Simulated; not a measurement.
## BeH2 (model cell, started as CdI2 type): phonon inputs changed

Wanted: the effect of changed and faulty phonon settings on BeH2 (model cell, started as CdI2 type).

Program: an electronic-structure code. Level of theory: DFT PBEsol, scalar-relativistic, plane waves, PAW. Results are calculated unless marked as measured.

The structure was built from a prototype and need not be the compound's stable phase.

## (1) Starting point

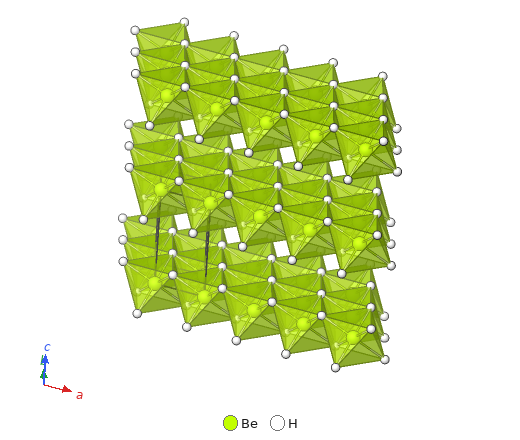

The cell as given, slightly off an axis (beryllium green, hydrogen white). 4×2×2 cells are drawn. Some periodic images of atoms are drawn too.

## (2) Linear response at the zone centre

The cell comes from relaxations at this level that are not shown. The zone centre comes first: it holds the modes that light can see, as far as symmetry allows. The response to a homogeneous field gives the Born charges and the dielectric tensor, and its change with displacement the Raman tensors.

input.yaml

```yaml
crystal:
  lattice:
    - [2.310161642, 0.0, 0.0]
    - [-1.155080821, 2.0006586688, 0.0]
    - [0.0, 0.0, 4.1024595953]
  atoms:
    - { symbol: Be, position: [0.0, 0.0, 0.0] }
    - { symbol: H, position: [0.3333333333, 0.6666666667, 0.2150500947] }
    - { symbol: H, position: [0.6666666667, 0.3333333333, 0.7849499053] }
kpoints:
  mp_grid: { grid: [12, 12, 6] }
hamiltonian:
  xc: pbesol
scf:
  occupations: { method: fixed }
output:
  eigenvalues: true
phonons:
  method: dfpt
  dielectric: true
  rigid_motions: translations
  raman: true
```

On the command line:

```sh
$ dft run input.yaml --threads 4 --pin off --max-ram 7168MiB --backend cpu --events-out ev --progress --plain --runs-dir out
```

Numbers of over 12 decimals in the logs are rounded to 6 here.

The log of the run:

```text
Engine: dft, aarch64-unknown-linux-gnu
Pseudopotentials: kind: paw
Pseudopotential: Be, paw, valence charge 2, recommended cutoff 420 eV (normal), Be.paw
Pseudopotential: H, paw, valence charge 1, recommended cutoff 420 eV (normal), H.paw
Functional definition: PBEsol
  exchange = pbesol_x
  correlation = pbesol_c
Crystal: 3 atoms, lattice volume = 18.961 Å³
Basis set: ecut = 420 eV, 373 PW (Γ), exchange–correlation on 32×32×60 points (8 copies of the dense FFT grid, shifted against one another)
Bands: 6, of which v1, the nominal top of the filled ones, is band 2 counted from 1 (1 counted from 0)
Symmetry: 12 space group operations
k-points: 242 of 864 (irreducible under 2 space group operations, time reversal used)
Non-local potential: Be, projectors of the file, l = 0: 2, l = 1: 2, l = 2: 1
Non-local potential: H, projectors of the file, l = 0: 2, l = 1: 1
PAW form: soft (Blöchl's): semilocal exchange-correlation on the pseudo side does not see the compensation charge
PAW frozen core: Be, regenerated for the run's functional, and the local potential with it (the file was generated under x = pbe(κ = 0.804, μ = 0.219515), c = pbe(β = 0.066725))
PAW one-centre angular grid: Be, 110 points (default); XC on 64 Gauss nodes
PAW one-centre angular grid: H, 110 points (default); XC on 64 Gauss nodes
Initial density: superposition of atomic densities (neutral atoms: chi_scale 0, normalization atom), corrected by the library's trained network
Initial wavefunctions: pseudopotential atomic-orbital guess
Functional: x = pbesol(κ = 0.804, μ = 0.123457), c = pbesol(β = 0.046)
SCF iter   1: F=—  HF=-121.560456 eV  |F-HF|=—  |Δ(HF+E_count)|=         —  Δρ=6.76e-3  dr2=4.85e-3  ethr=1.77e-3  ⟨swp⟩=4.9  Hψ=11907  notcnv=0  defer=385
preconditioner: auto → none  [insulator: Δε(μ)=3.785 eV  Ē_g=14.309 eV  n_scr=2 (ndim 8)  ℏωp=17.1 eV  f_vac=0.000  ε∞_Penn≈2.4]
SCF iter   2: F=—  HF=-121.559727 eV  |F-HF|=—  |Δ(HF+E_count)|=   7.29e-4  Δρ=2.71e-3  dr2=7.78e-4  ethr=1.21e-4  ⟨swp⟩=1.3  Hψ=3474  notcnv=0  defer=370
SCF iter   3: F=—  HF=-121.559711 eV  |F-HF|=—  |Δ(HF+E_count)|=   1.60e-5  Δρ=2.45e-4  dr2=5.65e-6  ethr=1.94e-5  ⟨swp⟩=3.0  Hψ=2377  notcnv=0  defer=412
SCF iter   4: F=—  HF=-121.559715 eV  |F-HF|=—  |Δ(HF+E_count)|=   4.36e-6  Δρ=6.11e-5  dr2=3.81e-7  ethr=1.41e-7  ⟨swp⟩=2.0  Hψ=1767  notcnv=0
SCF iter   5: F=—  HF=-121.559716 eV  |F-HF|=—  |Δ(HF+E_count)|=   6.31e-7  Δρ=3.70e-6  dr2=2.89e-9  ethr=9.53e-9  ⟨swp⟩=2.4  Hψ=1917  notcnv=0
SCF iter   6: F=—  HF=-121.559716 eV  |F-HF|=—  |Δ(HF+E_count)|=  6.37e-10  Δρ=7.58e-7  dr2=1.44e-10  ethr=2.50e-12  ⟨swp⟩=7.1  Hψ=7682  notcnv=0
SCF iter   7: F=-121.559716 eV  HF=-121.559716 eV  |F-HF|=8.24e-13  |Δ(HF+E_count)|=  2.52e-11  Δρ=8.07e-8  dr2=1.88e-12  ethr=2.50e-12  ⟨swp⟩=5.4  Hψ=4216  notcnv=0
SCF 1 converged in 7 iterations: F = -121.559716 eV  dr2 = 1.88e-12
  greatest PAW one-centre occupation: 0.350 electrons in one spin orbital (limit 2), on the H atom at site 2 (counted from 0), in its partial waves of l = 0
DFPT response loops at Γ: preconditioner auto → none (the input reference at scf.mixing.eps_inf says where Resta's filter doesn't serve); β = 0.50; Broyden in place of MSR1
── the response to a field inside a basis, on 20×20×10 k-points: an SCF that follows is theirs, and a resumed run solves both again ──
Bands: 3, of which v1, the nominal top of the filled ones, is band 2 counted from 1 (1 counted from 0)
k-points: 1050
Initial density: handed on by an earlier stage of this run
Initial wavefunctions: pseudopotential atomic-orbital guess (no wavefunctions were taken with the density)
Eigensolver: Dense (1050 Hₖ)
SCF iter   1: F=—  HF=-121.562098 eV  |F-HF|=—  |Δ(HF+E_count)|=         —  Δρ=4.05e-4  dr2=3.75e-6  ethr=1.00e-1
preconditioner: auto → none  [insulator: Δε(μ)=3.750 eV  Ē_g=10.060 eV  n_scr=2 (ndim 8)  ℏωp=17.1 eV  f_vac=0.000  ε∞_Penn≈3.9]
SCF iter   2: F=—  HF=-121.562105 eV  |F-HF|=—  |Δ(HF+E_count)|=   6.66e-6  Δρ=2.05e-4  dr2=9.32e-7  ethr=9.39e-8
SCF iter   3: F=—  HF=-121.562108 eV  |F-HF|=—  |Δ(HF+E_count)|=   2.46e-6  Δρ=5.67e-6  dr2=2.57e-9  ethr=2.33e-8
SCF iter   4: F=—  HF=-121.562108 eV  |F-HF|=—  |Δ(HF+E_count)|=   1.55e-9  Δρ=9.21e-7  dr2=2.71e-10  ethr=6.42e-11
SCF iter   5: F=-121.562108 eV  HF=-121.562108 eV  |F-HF|=2.79e-12  |Δ(HF+E_count)|=  7.92e-11  Δρ=1.27e-7  dr2=1.23e-12  ethr=6.78e-12
SCF 1 converged in 5 iterations: F = -121.562108 eV  dr2 = 1.23e-12
DFPT response loops at Γ: mixed as the last ones told, above
DFPT response loops at Γ: mixed as the last ones told, above
SCF converged after 7 iterations
Free energy (F): -121.559716 eV
Harris-Foulkes:  -121.559716 eV  (|F-HF|=8.24e-13)
Internal energy: -121.559716 eV  (E = F + TS)
E sigma→0 (E₀):  -121.559716 eV
Fermi energy:    1.129476 eV
--- Per-component energies (eV) ---
  E_band       = -11.087456
  E_kinetic    = 48.158393
  E_local      = -43.130162  (includes V_loc(G=0)·N_el)
  E_nonlocal   = 7.132021
  E_hartree    = 11.640430
  E_xc         = -37.421413
  E_vxc        = -44.026795  (∫ρ·V_xc dr)
  E_paw        = -58.095342  (= ΣΔE_a)
  E_vpaw       = -2.499283  (= ΣTr[D̂ρ^β])
  E_aug_tail   = -0.002494  (compensation charges beyond the density's cutoff)
  E_ewald      = -49.850680
  E_core_change = 0.009531  (= ΣΔE_core)
  E_smearing   = -0.000000  (= −TS)
  E_closure    = 0.000000  (closes the sum)
  Σ components = -121.559716   (vs F -121.559716, Δ=0.00e0)
--- Band table (eV; the first three rows and the last of 242) ---
  k-point 0: bands = ["-8.6801", "-2.9764", "5.6067", "19.2508", "19.2508", "21.8001"]
  k-point 1: bands = ["-8.5520", "-3.4595", "6.5939", "19.2644", "19.2644", "20.5848"]
  k-point 2: bands = ["-8.2442", "-4.3493", "9.0354", "16.5609", "19.2917", "19.2917"]
  k-point 241: bands = ["-3.3633", "0.4527", "5.8614", "9.9115", "11.3330", "12.0163"]
--- Phonons (Γ-DFPT): 4 representative perturbations + reference, on 242 of 864 k-points (Σ response iterations 14) ---
  k mesh reduced under 2 symmetry operations, with k and −k counted as one. Each operation leaves every solved perturbation unchanged. A smaller set is not considered because the run solves the response to a homogeneous field
  ASR residual: 4.180e-5 → 0.000e0 eV/Å²; symmetrization residual: 7.235e-6 eV/Å²
  ASR residual per site (eV/Å²): 2.73e-5 4.18e-5 4.18e-5
  Γ frequencies (cm⁻¹): 0.00 0.00 0.00 757.39 757.39 1293.38 1293.38 1309.79 1369.21
  ε∞ (high-frequency dielectric tensor):
        6.394270     0.000000     0.000000
        0.000000     6.394270     0.000000
        0.000000    -0.000000     3.356856
  ε⁰ (static dielectric tensor: ions relaxed, cell fixed):
       19.731826     0.000000     0.000000
        0.000000    19.731826     0.000000
        0.000000     0.000000     3.645021
  ε⁰ − ε∞ (ionic part):
       13.337555     0.000000     0.000000
        0.000000    13.337555     0.000000
        0.000000     0.000000     0.288164
  softest optical mode at Γ: 757.39 cm⁻¹; the repairs (sum rule, projections) moved no ω² at Γ by more than (5.37 cm⁻¹)²
  Born effective charges Z* (e; rows j = field, columns β = displacement):
    site 0:
         2.20386    0.00000    0.00000
        -0.00000    2.20386   -0.00000
         0.00000   -0.00000    0.56021
    site 1:
        -1.10193   -0.00000   -0.00000
         0.00000   -1.10193    0.00000
        -0.00000    0.00000   -0.28010
    site 2:
        -1.10193   -0.00000   -0.00000
         0.00000   -1.10193    0.00000
        -0.00000    0.00000   -0.28010
  Z* charge neutrality: 8.100e-4 e pre-enforcement
  solved inside a basis spanned on kpoints, on 20×20×10 k-points transformed towards the longest dipole: ε∞ is read to err by 2.1e-2, Z* by 9.2e-3 e (field_mesh: kpoints solves on kpoints); Z* is corrected for what the basis lacks
  Raman tensors (in the event stream and the table raman_tensors.tsv): an entry may err by 2.0e-2 Å², one of the second-order susceptibility by 4.7e-20 pm/V (basis, points and sum rule); their sum over the sites missed zero by 2.220e-16 Å² ahead of its enforcement
  optical modes at Γ without the LO–TO term, one row a degenerate level:
      ω (cm⁻¹)  modes    IR ((D/Å)²/amu)  static Raman (Å⁴/amu)  depolarisation
        757.39      2           136.0323                 0.0000               —
       1293.38      2             0.0000               104.8185           0.750
       1309.79      1             4.3948                 0.0000               —
       1369.21      1             0.0000               908.5059           0.000
  optical modes at Γ + LO–TO along q̂ = [1.0000, 0.0000, 0.0000]:
      ω (cm⁻¹)  modes    IR ((D/Å)²/amu)  static Raman (Å⁴/amu)  depolarisation
        757.39      1            68.0161                 0.0000               —
       1293.38      2             0.0000               104.8185           0.750
       1309.79      1             4.3948                 0.0000               —
       1330.47      1            68.0161                 0.0000               —
       1369.21      1             0.0000               908.5059           0.000
  optical modes at Γ + LO–TO along q̂ = [0.0000, 1.0000, 0.0000]:
      ω (cm⁻¹)  modes    IR ((D/Å)²/amu)  static Raman (Å⁴/amu)  depolarisation
        757.39      1            68.0161                 0.0000               —
       1293.38      2             0.0000               104.8185           0.750
       1309.79      1             4.3948                 0.0000               —
       1330.47      1            68.0161                 0.0000               —
       1369.21      1             0.0000               908.5059           0.000
  optical modes at Γ + LO–TO along q̂ = [0.0000, 0.0000, 1.0000]:
      ω (cm⁻¹)  modes    IR ((D/Å)²/amu)  static Raman (Å⁴/amu)  depolarisation
        757.39      2           136.0323                 0.0000               —
       1293.38      2             0.0000               104.8185           0.750
       1364.85      1             4.3948                 0.0000               —
       1369.21      1             0.0000               908.5059           0.000
```

Run time: 3.4 min. Hardware: 4 threads of Arm Neoverse N1, shared host; peak memory 1.5 GiB.

This step gave:

| Property | Result |
| --- | --- |
| gap on the k-mesh | 3.815 eV |
| volume per atom | 6.320 Å³ |
| sum-rule residual before enforcement | 4.18e-5 eV/Å² |
| miss of the charge sum rule | 8.10e-4 e |
| estimated error of the dielectric tensor | 0.02104 |
| estimated error of the Born charges | 0.009164 e |
| point group | -3m |
| highest optical mode at the zone centre (no LO-TO term) | 1369 cm⁻¹ |
| lowest optical zone-centre mode | 757.4 cm⁻¹ |
| mean high-frequency dielectric constant | 5.382 |
| largest Born charge (third of the trace) | 1.656 e |
| mean static dielectric constant | 14.37 |
| top of the zone-centre spectrum with the field | 1369 cm⁻¹ |

Without the LO-TO term. Patterns of degenerate modes are one choice out of their space. The modes at Γ (shares of kinetic energy by element, %):

| mode | frequency (cm⁻¹) | symmetry | Be % | H % |
| --- | --- | --- | --- | --- |
| 1 | 0.0 | acoustic | 82 | 18 |
| 2 | 0.0 | acoustic | 82 | 18 |
| 3 | 0.0 | acoustic | 82 | 18 |
| 4 | 757.4 | Eu | 18 | 82 |
| 5 | 757.4 | Eu | 18 | 82 |
| 6 | 1293.4 | Eg | 0 | 100 |
| 7 | 1293.4 | Eg | 0 | 100 |
| 8 | 1309.8 | A2u | 18 | 82 |
| 9 | 1369.2 | A1g | 0 | 100 |

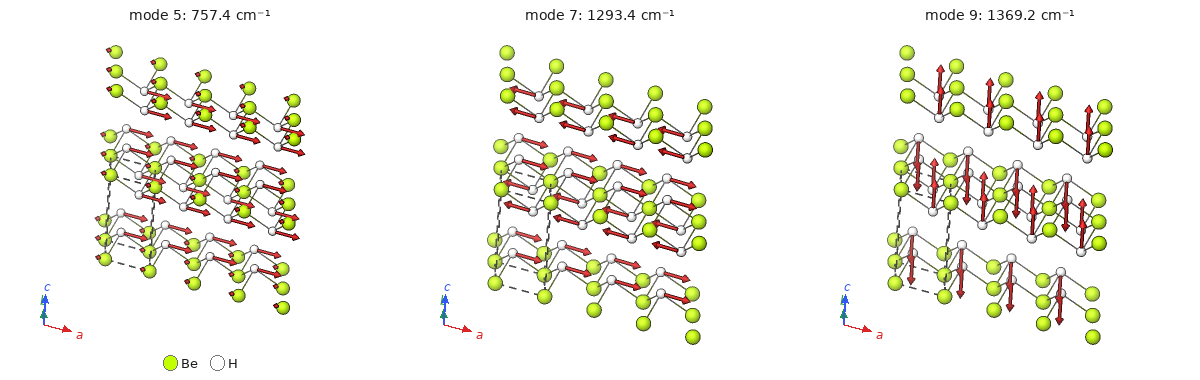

Displacement patterns of modes 5, 7 and 9 at Γ; arrows are exaggerated. Bonds to atoms that aren't drawn are left out. 4×2×2 cells are drawn. Some periodic images of atoms are drawn too.

Before it was imposed, the acoustic sum rule was missed by 4.2e-5 eV/Å² and the charge sum rule by 8.1e-4 e. Small misses are needed for a sound result but don't prove that mesh and cutoff are converged. The lowest optical mode is real, 757 cm⁻¹.

## (3) Phonons on a q mesh

Stability and thermal properties need the whole zone. Linear response on a 6×6×2 q mesh gives force constants as far as a supercell of that size would, and the tensors from the zone-centre run are typed in so that the long-range dipole term is interpolated apart.

input.yaml, the sections that differ from step 2:

```yaml
phonons:
  method: dfpt
  qmesh: [6, 6, 2]
  temperatures: { t_max: 1000, t_step: 50 }
  qpath:
    path:
      - [[0.0, 0.0, 0.0], [0.5, 0.0, 0.0], [0.33333333, 0.33333333, 0.0], [0.0, 0.0, 0.0], [0.0, 0.0, 0.5], [0.5, 0.0, 0.5], [0.33333333, 0.33333333, 0.5], [0.0, 0.0, 0.5]]
      - [[0.5, 0.0, 0.5], [0.5, 0.0, 0.0]]
      - [[0.33333333, 0.33333333, 0.5], [0.33333333, 0.33333333, 0.0]]
    npoints: 10
  non_analytic_term:
    high_frequency_dielectric_tensor: [[6.3943, 0.0, 0.0], [0.0, 6.3943, 0.0], [0.0, 0.0, 3.3569]]
    born_effective_charges:
      - { species: Be, tensor: [[2.2039, 0.0, 0.0], [0.0, 2.2039, 0.0], [0.0, 0.0, 0.5602]] }
      - { species: H, tensor: [[-1.1019, 0.0, 0.0], [0.0, -1.1019, 0.0], [0.0, 0.0, -0.2801]] }
      - { species: H, tensor: [[-1.1019, 0.0, 0.0], [0.0, -1.1019, 0.0], [0.0, 0.0, -0.2801]] }
    source: "zone-centre run at this cell"
# crystal, kpoints, hamiltonian, scf, output: as in step 2
```

The log of the run:

```text
Warning: phonons: the dynamical matrix that this run interpolates holds no multipole term above the dipole-dipole one, and a site of this crystal is no centre of inversion, so its interpolated transverse optical and acoustic branches and sound speeds can stay off near Gamma, and the density of states and the thermodynamics with them. What a run solves at a wave vector of phonons.qpoints, Gamma apart, where the deck admits one, is free of this, and under fd what a larger phonons.supercell samples
[...]
Crystal: 3 atoms, lattice volume = 18.961 Å³
Basis set: ecut = 420 eV, 373 PW (Γ), exchange–correlation on 32×32×60 points (8 copies of the dense FFT grid, shifted against one another)
Bands: 6, of which v1, the nominal top of the filled ones, is band 2 counted from 1 (1 counted from 0)
Symmetry: 12 space group operations
k-points: 100 of 864
[...]
SCF iter   1: F=—  HF=-121.560456 eV  |F-HF|=—  |Δ(HF+E_count)|=         —  Δρ=6.76e-3  dr2=4.85e-3  ethr=1.77e-3  ⟨swp⟩=5.0  Hψ=4919  notcnv=0  defer=154
[...]
SCF iter   7: F=-121.559716 eV  HF=-121.559716 eV  |F-HF|=9.09e-13  |Δ(HF+E_count)|=  2.28e-11  Δρ=8.92e-8  dr2=2.07e-12  ethr=1.00e-12  ⟨swp⟩=6.3  Hψ=2991  notcnv=0
SCF 1 converged in 7 iterations: F = -121.559716 eV  dr2 = 2.07e-12
[...]
NSCF: frozen V_eff on 100 k-points
[...]
DFPT response loops at q = (0, 0, 0) (fractional): preconditioner auto → none (the input reference at scf.mixing.eps_inf says where Resta's filter doesn't serve); β = 0.50; Broyden in place of MSR1
[...]
WARN: phonons: 24 modes above zero would be rigid motions if what is in doubt were free, and are counted in the zero-point energy, free energy, entropy and heat capacity. With what each adds to F at 1000 K, by the weight of its row in the mesh: 10.27 cm⁻¹ (-0.000 eV; rigid weight 1.000, of which rotation 0.000), 10.27 cm⁻¹ (-0.000 eV; rigid weight 1.000, of which rotation 0.000), 20.13 cm⁻¹ (-0.000 eV; rigid weight 1.000, of which rotation 0.000), 20.13 cm⁻¹ (-0.000 eV; rigid weight 1.000, of which rotation 0.000), 20.74 cm⁻¹ (-0.000 eV; rigid weight 1.000, of which rotation 0.000), 29.19 cm⁻¹ (-0.000 eV; [rest of the remark cut]
SCF converged after 7 iterations
Free energy (F): -121.559716 eV
[...]
Internal energy: -121.559716 eV  (E = F + TS)
E sigma→0 (E₀):  -121.559716 eV
Fermi energy:    1.129476 eV
[...]
--- Band table (eV; the first three rows and the last of 100) ---
[...]
--- Phonons (Γ-DFPT): 4 representative perturbations + reference (Σ response iterations 14) ---
  ASR residual: 4.819e-5 → 0.000e0 eV/Å²; symmetrization residual: 5.251e-8 eV/Å²
  ASR residual per site (eV/Å²): 2.80e-5 4.82e-5 4.82e-5
  Γ frequencies (cm⁻¹): 0.00 0.00 0.00 757.39 757.39 1293.38 1293.38 1309.79 1369.21
--- Phonons (arbitrary-q DFPT): 14 irreducible q on the 6×6×2 mesh ---
  q = [0.0000, 0.0000, 0.0000] (star 1, of the zone-centre solve; hermiticity 1.01e-8, symmetrization 5.64e-15): -0.00 -0.00 0.00 757.39 757.39 1293.38 1293.38 1309.79 1369.21
  q = [0.0000, 0.0000, -0.5000] (star 1, 4 solved perturbations in 684 linear systems a pass and spin channel, the states on 242 of 864 k-point pairs; hermiticity 1.02e-8, symmetrization 2.65e-11): 52.27 52.27 106.38 770.66 770.66 1289.08 1289.08 1367.90 1367.92
  q = [0.0000, 0.1667, 0.0000] (star 6, 6 solved perturbations on 468 of 864 k-point pairs; hermiticity 1.29e-8, symmetrization 4.62e-10): 119.51 200.54 358.75 870.92 1153.29 1248.61 1311.26 1348.33 1359.07
[...]
sum rule: each row above includes the acoustic sum rule's correction from the zone centre's row sums; it moved no ω² by more than (3.61 cm⁻¹)²
  mesh force constants: q→R imaginary residual 1.07e-18; ASR residual 4.819e-5 → 0.000e0 eV/Å²; symmetrization residual 7.105e-15 eV/Å²
  interpolated dispersion: 94 rows × 9 modes
  density of states and harmonic sums: on the 30×30×16 q-mesh, interpolated from the force constants of a 6×6×2 supercell (with the dipole–dipole term of supplied tensors)
  largest difference from the sums on the solved wave vectors: F 6.94e-3 eV, S 1.06e-5 and C_V 3.45e-6 eV/K
  zero-point energy: 0.525171 eV/cell   skipped modes (ω ≤ 0): 3   rigid motions above zero, counted: 24   left out of the sums: 2.31e-5 of the cell's modes: C_V's classical limit lies that fraction below 3 k_B per atom; for a crystal, a wire or a layer, F and S can be off by more, and a phonons.interpolated_qmesh denser along its periods is the remedy for the sampling
```

It took 3.9 min on 4 threads; peak memory 0.5 GiB; 5.2 min of CPU time.

Numbers from this step:

- sum-rule residual before enforcement: 4.82e-5 eV/Å²
- lowest frequency on the path: 0 cm⁻¹
- highest frequency on the path or at a solved wavevector: 1444 cm⁻¹
- mean frequency: 941.3 cm⁻¹
- Debye temperature (second moment): 1913 K
- logarithmic mean frequency: 799 cm⁻¹
- lowest mode on the q mesh (acoustic modes at Γ apart): 52.27 cm⁻¹
- zero-point energy per atom: 175.1 meV
- heat capacity at 300 K: 7.988 J/(mol atoms K)
- vibrational entropy at 300 K: 5.659 J/(mol atoms K)

Frequencies (cm⁻¹) solved at each irreducible wavevector; negative means imaginary. Frequencies by wavevector, by row:

| q in reciprocal lattice units | star | mode 1 | mode 2 | mode 3 | mode 4 | mode 5 | mode 6 | mode 7 | mode 8 | mode 9 |
| --- | --- | --- | --- | --- | --- | --- | --- | --- | --- | --- |
| 0 0 0 | 1 | 0 | 0 | 0 | 757.4 | 757.4 | 1293 | 1293 | 1310 | 1369 |
| 0 0 -0.5 | 1 | 52.3 | 52.3 | 106.4 | 770.7 | 770.7 | 1289 | 1289 | 1368 | 1368 |
| 0 0.1667 0 | 6 | 119.5 | 200.5 | 358.8 | 870.9 | 1153 | 1249 | 1311 | 1348 | 1359 |
| 0 0.1667 -0.5 | 6 | 154.2 | 202.3 | 341.8 | 872.1 | 1161 | 1235 | 1244 | 1338 | 1359 |
| 0 0.3333 0 | 6 | 269.9 | 296.1 | 611.7 | 1013 | 1086 | 1188 | 1264 | 1340 | 1394 |
| 0 0.3333 -0.5 | 6 | 284.2 | 294.6 | 601.3 | 1013 | 1090 | 1181 | 1263 | 1348 | 1387 |
| 0 -0.5 0 | 3 | 313.2 | 345.2 | 701.4 | 1042 | 1128 | 1182 | 1200 | 1347 | 1412 |
| 0 -0.5 -0.5 | 3 | 319.2 | 342.9 | 695 | 1047 | 1143 | 1174 | 1194 | 1354 | 1412 |
| 0.1667 0.1667 0 | 6 | 225.7 | 342 | 543.1 | 976.5 | 1057 | 1228 | 1302 | 1323 | 1383 |
| 0.1667 0.1667 -0.5 | 6 | 241.2 | 350.2 | 525 | 976.2 | 1057 | 1219 | 1317 | 1322 | 1369 |
| 0.1667 0.3333 0 | 12 | 302.8 | 447.1 | 656.2 | 1064 | 1092 | 1186 | 1264 | 1325 | 1422 |
| 0.1667 0.3333 -0.5 | 12 | 308.9 | 449.8 | 649.8 | 1064 | 1095 | 1180 | 1273 | 1334 | 1420 |
| 0.3333 0.3333 0 | 2 | 321.6 | 589 | 589 | 1124 | 1124 | 1134 | 1292 | 1292 | 1444 |
| 0.3333 0.3333 -0.5 | 2 | 324.4 | 588.8 | 588.8 | 1122 | 1122 | 1135 | 1303 | 1303 | 1442 |

Symmetry leaves 14 wavevectors to solve. The lowest mode among them, the acoustic zeros apart, lies at q = (0, 0, -0.5) and is real, 52.3 cm⁻¹.

(Part 1 of 2 ends here.)

[Logs are printed without paths, hosts, clocks, repeated set-up lines and the standing remarks that a program may print on its own settings, such as how far it seeks lower states.]

[Hosts, paths, dates, database ids (printed as entryN), source tags and the programs' standing remarks are cut or masked in the printed files.]
